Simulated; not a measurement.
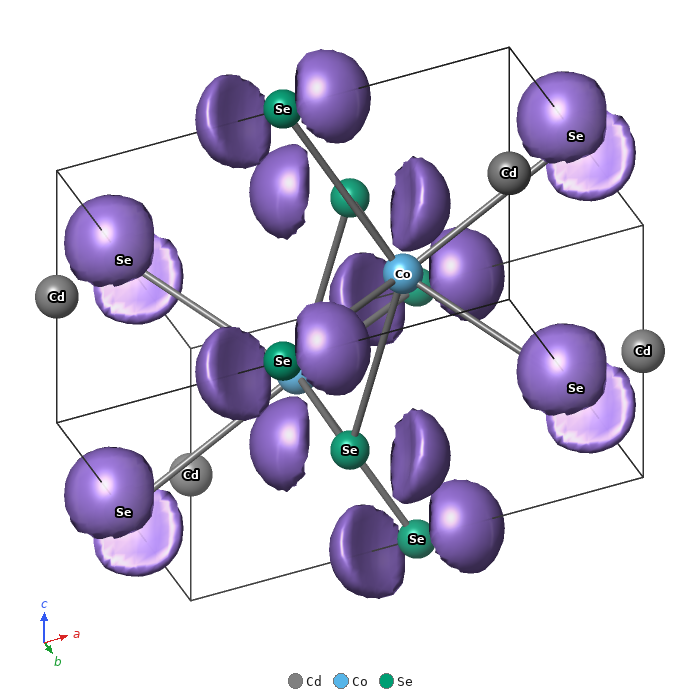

CdCo2Se3. Isosurface of the ELF at 0.8 (purple), seen at an oblique angle. Only the valence region is drawn (cores and ρ < 0.01 e/Å³ removed). Sticks mark near contacts.

Space group P6/mmm; a cell that goes back to a database of computed crystals (as listed there, or changed since), not necessarily the ambient phase; a generated structure, not necessarily the stable one; computed without spin polarisation.

All numbers below come from DFT PBE, scalar-relativistic, plane waves, PAW.

In a PAW calculation such maps are meaningful between the atoms, not at the nuclei.

Q: Where are the electrons localised?

A: At this value the surface marks out six lobes on Se, pointing away from the bonds (lone pairs), counted in one cell of 6 atoms. Regions shared between cells count once. Along the contacts the grid gives the following. Co–Se (2.45 Å): the ELF is about 0.45 at the midpoint. Cd–Cd (2.92 Å): the ELF is about 0.30 at the midpoint; no shared electron pair shows on this line.

The PBE single point behind this (6 atoms in its input) took 2.2 min on one thread of Arm Neoverse V1, with a peak memory of 0.8 GiB. Launch command: `dft run input.yaml --threads 1 --pin off --max-ram 2560MiB --backend cpu --events-out ev --progress --plain --runs-dir out`. The host was shared, and the program was a development build.
